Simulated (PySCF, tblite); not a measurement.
# C₇H₅N₃: excited states

Aim: compute the excited states of C₇H₅N₃ (`C=C=C=Cc1ncncn1`).

Computed with tblite 0.8.0 and PySCF 2.14.0 and routines of our own; the level stands in each step. Atoms count from 0.

## 1. The starting structure

15 atoms, charge 0, multiplicity 1; geometry from: force field or distance geometry start.

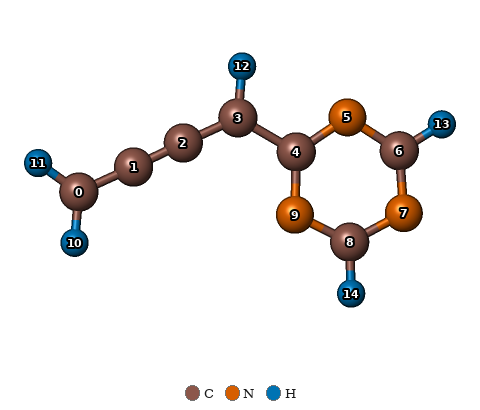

The starting geometry (carbon brown, nitrogen orange, hydrogen blue).

## 2. Geometry optimisation with GFN2-xTB

The job: settings as JSON, then the geometry in Å.

```
{"job": {"kind": "relax", "xc": "GFN2-xTB", "basis": "xTB"}, "charge": 0, "multiplicity": 1}
C      3.816200    -0.076600    -0.786600
C      2.635900    -0.428700    -0.356000
C      1.568600    -0.765700     0.062300
C      0.391200    -1.119100     0.492400
C     -0.820600    -0.317000     0.417500
N     -1.931600    -0.860500     0.918400
C     -3.009200    -0.090400     0.817100
N     -3.059900     1.122900     0.278600
C     -1.894700     1.546800    -0.197400
N     -0.751400     0.887000    -0.158400
H      3.939700     0.888200    -1.264300
H      4.659700    -0.733300    -0.681300
H      0.272100    -2.092600     0.984700
H     -3.930000    -0.495300     1.220000
H     -1.890400     2.542200    -0.653700
```

On the command line:

```
$ OMP_NUM_THREADS=1 python excited_run.py task.json out
```

The driver reads the jobs from task.json and runs them one after another.

The log of the run:

```text
step      E/eV     max force
  0    -712.56098    5.188
  1    -712.29357    9.611
  2    -712.72758    0.951
  3    -712.74953    0.610
  4    -712.75690    0.258
  5    -712.76489    0.252
  6    -712.77095    0.340
  7    -712.77408    0.169
  8    -712.77581    0.118
  9    -712.77675    0.156
 10    -712.77729    0.074
 11    -712.77759    0.040
 12    -712.77774    0.038
 13    -712.77782    0.032
 14    -712.77786    0.018
 15    -712.77789    0.015
 16    -712.77791    0.016
 17    -712.77793    0.013
 18    -712.77794    0.011
 19    -712.77796    0.026
 20    -712.77799    0.034
 21    -712.77803    0.028
 22    -712.77805    0.018
 23    -712.77807    0.016
 24    -712.77810    0.022
 25    -712.77812    0.023
 26    -712.77814    0.012
 27    -712.77817    0.012
 28    -712.77819    0.020
 29    -712.77822    0.028
 30    -712.77825    0.022
 31    -712.77827    0.016
 32    -712.77830    0.021
 33    -712.77835    0.036
 34    -712.77842    0.045
 35    -712.77849    0.032
 36    -712.77853    0.015
 37    -712.77855    0.016
 38    -712.77857    0.023
 39    -712.77859    0.020
 40    -712.77861    0.012
 41    -712.77862    0.016
 42    -712.77864    0.030
 43    -712.77867    0.041
 44    -712.77871    0.039
 45    -712.77874    0.019
 46    -712.77875    0.007
```

Along the way: (not every step is listed) (the energy doesn't fall at every step)

```csv
step,energy from step 0 (eV),largest force (eV/Å)
0,0.0000,5.1876
1,0.2674,9.6114
2,-0.1666,0.9513
3,-0.1886,0.6105
4,-0.1959,0.2576
5,-0.2039,0.2516
6,-0.2100,0.3397
7,-0.2131,0.1694
8,-0.2148,0.1184
11,-0.2166,0.0395
14,-0.2169,0.0179
17,-0.2169,0.0127
20,-0.2170,0.0341
23,-0.2171,0.0159
26,-0.2172,0.0117
29,-0.2172,0.0282
32,-0.2173,0.0209
35,-0.2175,0.0324
38,-0.2176,0.0228
41,-0.2176,0.0163
42,-0.2177,0.0301
43,-0.2177,0.0406
44,-0.2177,0.0390
45,-0.2178,0.0194
46,-0.2178,0.0067
```

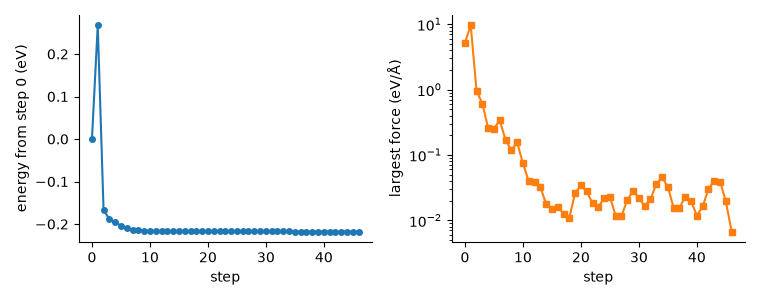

Energy and largest force along the relaxation.

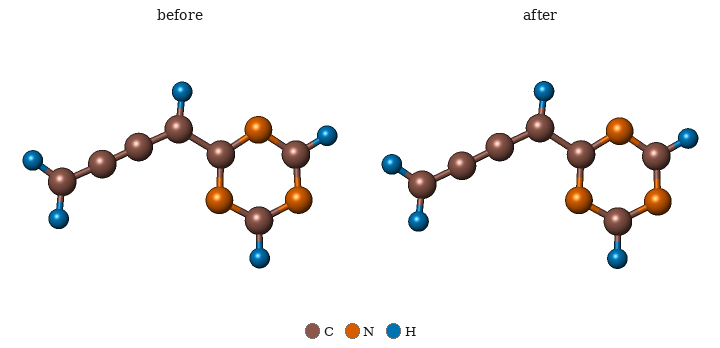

Before and after, at one scale.

Close pairs (by a distance rule), those that changed most:

```csv
bond,before (Å),after (Å),change (Å)
C1–C2,1.195,1.254,+0.059
C2–C3,1.302,1.322,+0.020
C3–H12,1.097,1.081,-0.016
N5–C6,1.328,1.315,-0.013
C3–C4,1.455,1.442,-0.013
C8–H14,1.095,1.083,-0.012
C8–N9,1.321,1.314,-0.007
C0–H10,1.084,1.078,-0.006
```

The end geometry stands in the next job.

## 3. Harmonic vibrations with GFN2-xTB

The job: settings as JSON, then the geometry in Å.

```
{"job": {"kind": "ir", "xc": "GFN2-xTB", "basis": "xTB"}, "charge": 0, "multiplicity": 1}
C      3.818963    -0.034155    -0.808362
C      2.649076    -0.414309    -0.357626
C      1.537522    -0.795624     0.080949
C      0.354715    -1.174840     0.533741
C     -0.824604    -0.350776     0.430309
N     -1.962685    -0.851213     0.928156
C     -3.017761    -0.074413     0.815295
N     -3.035780     1.129130     0.262555
C     -1.860863     1.534525    -0.198288
N     -0.737756     0.854265    -0.146248
H      3.949671     0.926717    -1.279301
H      4.688230    -0.667018    -0.725035
H      0.215685    -2.136213     1.008697
H     -3.954302    -0.452308     1.207968
H     -1.824525     2.514221    -0.659618
```

The log of the run:

```text
mode    cm-1     km/mol
  1      50.6      0.24
  2      63.8      0.44
  3     134.9      0.01
  4     217.5      1.26
  5     231.3      1.52
  6     270.3      1.18
  7     284.4      0.00
  8     367.8      1.51
  9     402.7      0.91
 10     486.4      0.13
 11     547.5      1.21
 12     615.6     20.76
 13     661.8     18.26
 14     770.7     29.73
 15     824.3     53.57
 16     846.9     16.98
 17     853.7     10.28
 18     875.1      0.48
 19     939.2      0.02
 20     962.9      5.16
 21     983.2      5.12
 22    1051.2     23.56
 23    1146.1      2.43
 24    1154.7      1.03
 25    1215.1      4.90
 26    1238.6      0.22
 27    1301.3     15.30
 28    1355.8      1.46
 29    1374.2     28.90
 30    1392.9    240.62
 31    1511.0    193.12
 32    1562.4    549.35
 33    1685.6     73.84
 34    2182.6     35.86
 35    3044.4     37.67
 36    3045.5     21.81
 37    3060.4      4.81
 38    3077.0      2.07
 39    3093.2      8.74
```

Which atoms move in the most intense modes:

```csv
cm⁻¹,km/mol,atoms
771,29.7,"C4 35 %, N9 14 %, N5 13 %"
824,53.6,"H12 58 %, C3 16 %, H10 11 %"
1393,240.6,"C4 39 %, C3 12 %"
1511,193.1,"C4 35 %, N7 19 %, C8 13 %, C6 12 %"
1562,549.4,"C8 30 %, C6 30 %, N9 14 %, N5 13 %"
1686,73.8,"C3 28 %, C2 24 %, C0 23 %, C1 21 %"
2183,35.9,"C1 48 %, C2 45 %"
3044,37.7,"H13 68 %, H14 25 %"
```

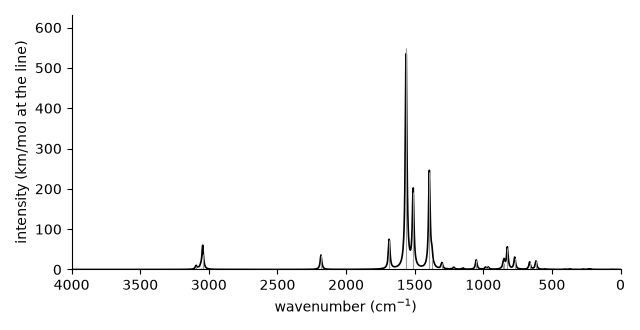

The infrared spectrum from these modes, unscaled. Lines are broadened to a width of 14 cm⁻¹ (Lorentzian).

## 4. Excited states: TDA CAM-B3LYP/def2-SVP

The job, as its differences from that of step 3:

```diff
@@ -1,2 +1,2 @@
-{"job": {"kind": "ir", "xc": "GFN2-xTB", "basis": "xTB"}, "charge": 0, "multiplicity": 1}
+{"job": {"kind": "states", "xc": "CAM-B3LYP", "basis": "def2-SVP", "tda": true, "soc": true, "nstates": 8, "ntriplets": 4, "nquad": 4}, "charge": 0, "multiplicity": 1}
 C      3.818963    -0.034155    -0.808362
```

Method: TDA CAM-B3LYP/def2-SVP excited states, vertical, gas phase, spin-orbit mean-field couplings.

The log of the run:

```text
coarse grid: 13888 points
cycle   1  E = -433.1994190864  dE =  2.254e+00  |g| = 5.755e-01  |ddm| = 4.936e+00
cycle   2  E = -433.2045705428  dE = -5.151e-03  |g| = 6.216e-01  |ddm| = 1.263e+00
cycle   3  E = -433.2814037642  dE = -7.683e-02  |g| = 4.870e-02  |ddm| = 5.667e-01
cycle   4  E = -433.2818724749  dE = -4.687e-04  |g| = 3.686e-02  |ddm| = 8.619e-02
cycle   5  E = -433.2821899649  dE = -3.175e-04  |g| = 1.315e-02  |ddm| = 4.799e-02
cycle   6  E = -433.2822344760  dE = -4.451e-05  |g| = 3.695e-03  |ddm| = 1.631e-02
cycle   7  E = -433.2822392354  dE = -4.759e-06  |g| = 1.458e-03  |ddm| = 5.625e-03
final grid: 138296 points
cycle   8  E = -433.3599361873  dE = -3.472e-05  |g| = 3.216e-03  |ddm| = 3.124e-02
cycle   9  E = -433.3599363341  dE = -1.467e-07  |g| = 3.364e-03  |ddm| = 6.198e-03
cycle  10  E = -433.3599388230  dE = -2.489e-06  |g| = 6.142e-04  |ddm| = 3.110e-03
cycle  11  E = -433.3599389198  dE = -9.681e-08  |g| = 2.225e-04  |ddm| = 8.253e-04
cycle  12  E = -433.3599389321  dE = -1.228e-08  |g| = 1.102e-04  |ddm| = 2.975e-04
cycle  13  E = -433.3599389351  dE = -2.994e-09  |g| = 1.636e-05  |ddm| = 1.158e-04
cycle  14  E = -433.3599389352  dE = -8.527e-11  |g| = 1.115e-05  |ddm| = 3.068e-05
converged SCF energy = -433.3599389352

Singlet excitations
state   eV       nm        f     d(h-e)  d(exc)  Lambda  PR(NTO)  |dmu|/D   mu/D   main configurations
  1   3.6728   337.6   0.00006   0.417   2.983   0.482   1.037    1.479    3.190   H-1->L 0.55, H-3->L 0.34
  2   4.1200   300.9   0.00045   1.039   3.268   0.475   1.058    3.822    2.135   H-1->L 0.36, H-3->L 0.34, H-2->L 0.21
  3   4.4542   278.4   0.00703   1.931   3.646   0.463   1.020    5.762    4.049   H-2->L 0.61, H-3->L 0.22, H-2->L+2 0.10
  4   4.8807   254.0   0.00829   0.699   2.462   0.432   1.026    1.845    3.545   H-1->L+1 0.73, H-2->L+1 0.13, H-3->L+1 0.12
  5   4.9039   252.8   1.14392   0.724   3.620   0.817   1.111                     H->L 0.93
  6   4.9692   249.5   0.00081   0.578   2.426   0.390   1.015                     H-2->L+1 0.76, H-3->L+1 0.19
  7   5.5907   221.8   0.02431   1.572   3.825   0.447   1.538                     H->L+1 0.71, H-5->L 0.10, H-4->L 0.09
  8   6.0542   204.8   0.00008   0.470   2.974   0.441   1.012                     H->L+3 0.96

Triplet excitations (Tamm-Dancoff)
state   eV     d(h-e)  d(exc)  Lambda  PR(NTO)   main configurations
  1   2.3108   0.086   3.159   0.827   1.064   H->L 0.92
  2   3.3515   0.427   2.933   0.483   1.037   H-1->L 0.51, H-3->L 0.37
  3   3.7926   1.010   3.125   0.460   1.078   H-2->L 0.41, H-1->L 0.27, H-3->L 0.13
  4   3.9650   1.536   3.328   0.472   1.175   H-3->L 0.36, H-2->L 0.25, H-1->L 0.11
S1 - T1 = 1.3620 eV

Spin-orbit couplings |<S|Hso|T>| (cm-1)
             T1       T2       T3       T4
S0        0.033    9.849   18.452   12.261
S1        2.272    0.132    4.229    3.361
S2        5.479    2.913    5.097   14.493
S3        1.208    4.430   15.529    5.538
S4        0.318    0.689    2.212    3.009
S5        0.009    2.791    6.199    3.368
S6        0.430    0.141    3.091    5.423
S7        0.056    0.893    2.001    1.212
S8        0.929    0.051    0.092    0.130
T1 sublevels (cm-1): 0.000 0.000 0.000   radiative rates (1/s): 4.25e-06 0.000378 0.00467
```

Wall time 28 s (1 thread of Intel Xeon 6975P-C, shared host); peak memory 0.83 GiB.

Key values:

```csv
quantity,value
S1 less T1,1.36 eV
```

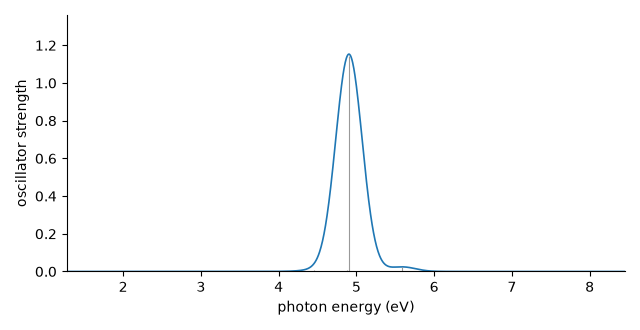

Absorption lines of the singlets. Lines are broadened to a width of 0.40 eV (Gaussian).

The fields below are evaluated on a grid from the run's orbitals.

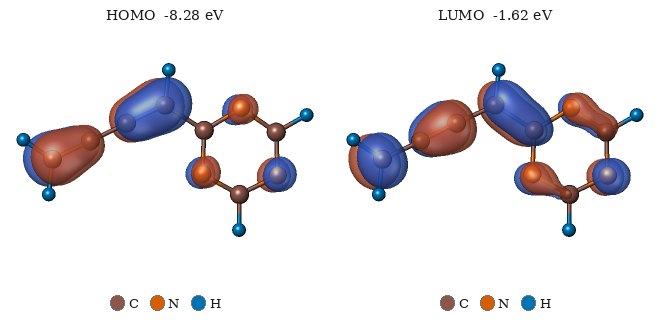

CAM-B3LYP/def2-SVP orbitals near the gap, drawn at the value that encloses 70 % of each; the two colours are the two signs.

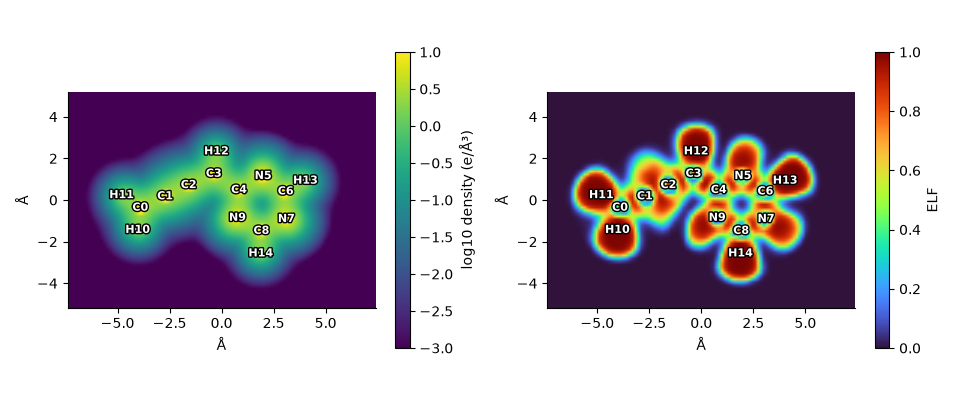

Density (left) and ELF (right) in a plane through or near 15 of the atoms.

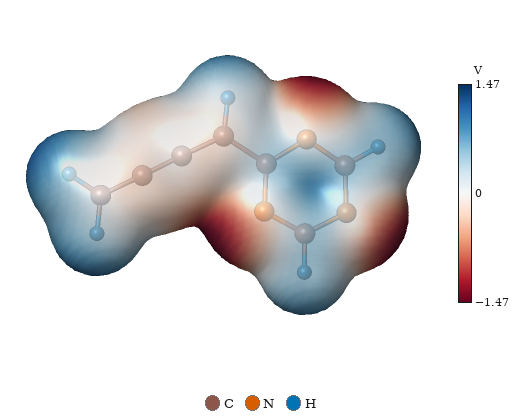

The potential that a unit positive charge feels on the 0.002 e/bohr³ surface, from -1.47 V near N9 to 1.07 V near H11.

## 5. Excited states: TDDFT B3LYP/def2-SVPD

The job, as its differences from that of step 4:

```diff
@@ -1,2 +1,2 @@
-{"job": {"kind": "states", "xc": "CAM-B3LYP", "basis": "def2-SVP", "tda": true, "soc": true, "nstates": 8, "ntriplets": 4, "nquad": 4}, "charge": 0, "multiplicity": 1}
+{"job": {"kind": "states", "xc": "B3LYP", "basis": "def2-SVPD", "tpa": true, "nstates": 6, "nquad": 5, "ntriplets": 0}, "charge": 0, "multiplicity": 1}
 C      3.818963    -0.034155    -0.808362
```

With the program's defaults for keys left out, this is: TDDFT B3LYP/def2-SVPD excited states, vertical, gas phase, two-photon moments by quadratic response.

The log of the run:

```text
coarse grid: 13888 points
cycle   1  E = -433.4741100052  dE =  1.895e+00  |g| = 5.273e-01  |ddm| = 1.925e+01
cycle   2  E = -433.4141153838  dE =  5.999e-02  |g| = 7.610e-01  |ddm| = 4.875e+00
cycle   3  E = -433.5388083916  dE = -1.247e-01  |g| = 8.592e-02  |ddm| = 2.226e+00
cycle   4  E = -433.5399555487  dE = -1.147e-03  |g| = 5.124e-02  |ddm| = 3.529e-01
cycle   5  E = -433.5405044172  dE = -5.489e-04  |g| = 2.435e-02  |ddm| = 1.253e-01
cycle   6  E = -433.5406617882  dE = -1.574e-04  |g| = 5.997e-03  |ddm| = 5.181e-02
cycle   7  E = -433.5406716828  dE = -9.895e-06  |g| = 2.127e-03  |ddm| = 1.636e-02
final grid: 138296 points
cycle   8  E = -433.6155843683  dE = -4.175e-05  |g| = 6.468e-03  |ddm| = 3.361e-01
cycle   9  E = -433.6155566669  dE =  2.770e-05  |g| = 1.217e-02  |ddm| = 4.039e-02
cycle  10  E = -433.6155941358  dE = -3.747e-05  |g| = 1.854e-03  |ddm| = 2.526e-02
cycle  11  E = -433.6155950852  dE = -9.493e-07  |g| = 5.487e-04  |ddm| = 5.128e-03
cycle  12  E = -433.6155951579  dE = -7.274e-08  |g| = 2.155e-04  |ddm| = 1.426e-03
cycle  13  E = -433.6155951686  dE = -1.066e-08  |g| = 9.275e-05  |ddm| = 6.325e-04
cycle  14  E = -433.6155951706  dE = -1.999e-09  |g| = 9.913e-06  |ddm| = 2.161e-04
cycle  15  E = -433.6155951706  dE = -1.262e-11  |g| = 6.421e-06  |ddm| = 4.734e-05
converged SCF energy = -433.6155951706

Singlet excitations
state   eV       nm        f     d(h-e)  d(exc)  Lambda  PR(NTO)  |dmu|/D   mu/D   delta(TPA)   sigma/GM   main configurations
  1   3.3695   368.0   0.00009   0.370   3.502   0.453   1.026    1.129    0.790        0.21      0.001   H-1->L 0.86, H-3->L 0.12
  2   3.6316   341.4   0.00022   0.735   3.536   0.482   1.037    2.106    0.484        0.99      0.005   H-3->L 0.63, H-2->L 0.24, H-1->L 0.11
  3   3.7779   328.2   0.00229   2.832   4.397   0.446   1.008    7.253    5.395       11.05      0.058   H-2->L 0.73, H-3->L 0.23
  4   4.2473   291.9   0.71501   0.948   3.889   0.800   1.170    1.908    3.765      248.15      1.640   H->L 0.95
  5   4.5291   273.8   0.00458   0.786   2.643   0.461   1.011    1.976    3.809        1.32      0.010   H-1->L+1 0.88
  6   4.6436   267.0   0.00028   0.560   2.510   0.415   1.009                                            H-2->L+1 0.91
```

Wall time 36 s (1 thread of Intel Xeon 6975P-C, shared host); peak memory 0.95 GiB.

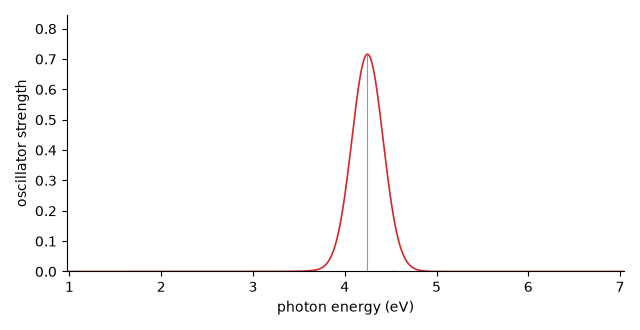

Absorption lines of the singlets. Lines are broadened to a width of 0.40 eV (Gaussian).

## 6. Excited states: TDA CAM-B3LYP/6-31G*

The job, as its differences from that of step 5:

```diff
@@ -1,2 +1,2 @@
-{"job": {"kind": "states", "xc": "B3LYP", "basis": "def2-SVPD", "tpa": true, "nstates": 6, "nquad": 5, "ntriplets": 0}, "charge": 0, "multiplicity": 1}
+{"job": {"kind": "states", "xc": "CAM-B3LYP", "basis": "6-31G*", "tda": true, "soc": true, "nstates": 8, "ntriplets": 4, "nquad": 4, "scf": {"guess": "sap"}}, "charge": 0, "multiplicity": 1}
 C      3.818963    -0.034155    -0.808362
```

Method: TDA CAM-B3LYP/6-31G* excited states, vertical, gas phase, spin-orbit mean-field couplings.

The log of the run:

```text
final grid: 138296 points
cycle   1  E = -427.3086042356  dE =  4.391e+00  |g| = 4.127e+00  |ddm| = 2.107e+01
cycle   2  E = -386.0642085218  dE =  4.124e+01  |g| = 9.472e+00  |ddm| = 2.437e+01
cycle   3  E = -432.6559980799  dE = -4.659e+01  |g| = 1.842e+00  |ddm| = 1.266e+01
cycle   4  E = -433.2625843482  dE = -6.066e-01  |g| = 1.220e+00  |ddm| = 3.318e+00
cycle   5  E = -433.6207973637  dE = -3.582e-01  |g| = 4.166e-01  |ddm| = 1.635e+00
cycle   6  E = -433.6670720615  dE = -4.627e-02  |g| = 7.007e-02  |ddm| = 4.670e-01
cycle   7  E = -433.6681260556  dE = -1.054e-03  |g| = 5.533e-02  |ddm| = 1.471e-01
cycle   8  E = -433.6688670323  dE = -7.410e-04  |g| = 5.435e-03  |ddm| = 5.331e-02
cycle   9  E = -433.6688858589  dE = -1.883e-05  |g| = 5.482e-03  |ddm| = 1.622e-02
cycle  10  E = -433.6688936417  dE = -7.783e-06  |g| = 2.325e-03  |ddm| = 7.439e-03
cycle  11  E = -433.6688956901  dE = -2.048e-06  |g| = 6.371e-04  |ddm| = 6.739e-03
cycle  12  E = -433.6688958051  dE = -1.150e-07  |g| = 2.607e-04  |ddm| = 1.022e-03
cycle  13  E = -433.6688958242  dE = -1.903e-08  |g| = 6.025e-05  |ddm| = 3.499e-04
cycle  14  E = -433.6688958262  dE = -2.028e-09  |g| = 2.736e-05  |ddm| = 1.591e-04
cycle  15  E = -433.6688958265  dE = -3.159e-10  |g| = 1.373e-05  |ddm| = 5.227e-05
converged SCF energy = -433.6688958265

Singlet excitations
state   eV       nm        f     d(h-e)  d(exc)  Lambda  PR(NTO)  |dmu|/D   mu/D   main configurations
  1   3.7065   334.5   0.00004   0.447   2.958   0.481   1.034    1.593    3.413   H-1->L 0.57, H-3->L 0.30
  2   4.1739   297.0   0.00047   1.040   3.252   0.475   1.053    3.809    2.009   H-1->L 0.34, H-3->L 0.31, H-2->L 0.26
  3   4.5129   274.7   0.00760   1.912   3.625   0.473   1.018    5.651    3.826   H-2->L 0.55, H-3->L 0.28, H-2->L+2 0.09
  4   4.9271   251.6   1.13492   0.753   3.612   0.815   1.108    2.295    4.124   H->L 0.93
  5   4.9418   250.9   0.00897   0.676   2.444   0.422   1.024                     H-1->L+1 0.68, H-2->L+1 0.20, H-3->L+1 0.11
  6   5.0287   246.6   0.00118   0.554   2.415   0.383   1.015                     H-2->L+1 0.66, H-3->L+1 0.27
  7   5.5930   221.7   0.02392   1.542   3.793   0.450   1.542                     H->L+1 0.70, H-5->L 0.11, H-4->L 0.09
  8   6.0440   205.1   0.00006   0.459   2.942   0.441   1.012                     H->L+3 0.96

Triplet excitations (Tamm-Dancoff)
state   eV     d(h-e)  d(exc)  Lambda  PR(NTO)   main configurations
  1   2.3112   0.088   3.143   0.825   1.064   H->L 0.91
  2   3.3835   0.452   2.908   0.481   1.032   H-1->L 0.53, H-3->L 0.33, H-2->L 0.08
  3   3.8563   1.008   3.117   0.465   1.072   H-2->L 0.43, H-1->L 0.27, H-3->L 0.12
  4   4.0396   1.550   3.329   0.475   1.171   H-3->L 0.40, H-2->L 0.24, H-1->L 0.09
S1 - T1 = 1.3953 eV

Spin-orbit couplings |<S|Hso|T>| (cm-1)
             T1       T2       T3       T4
S0        0.031    9.625   17.984   11.222
S1        2.098    0.128    3.866    3.183
S2        5.358    2.790    4.567   14.706
S3        1.107    3.966   15.625    4.941
S4        0.011    2.599    6.191    3.117
S5        0.302    0.569    2.064    2.873
S6        0.445    0.181    2.723    5.001
S7        0.056    0.868    1.968    1.068
S8        0.917    0.052    0.100    0.139
T1 sublevels (cm-1): 0.000 0.000 0.000   radiative rates (1/s): 5.3e-06 0.000586 0.00368
```

It took 22 s on 1 thread of Intel Xeon 6975P-C, shared host; peak memory 0.91 GiB.

From this job:

```csv
quantity,value
S1 less T1,1.40 eV
```

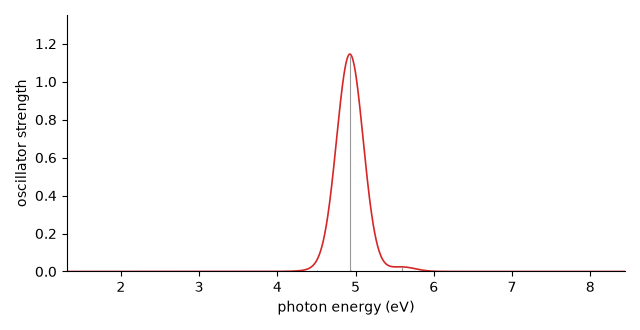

Absorption lines of the singlets. Lines are broadened to a width of 0.40 eV (Gaussian).

[end of part 1 of 2]
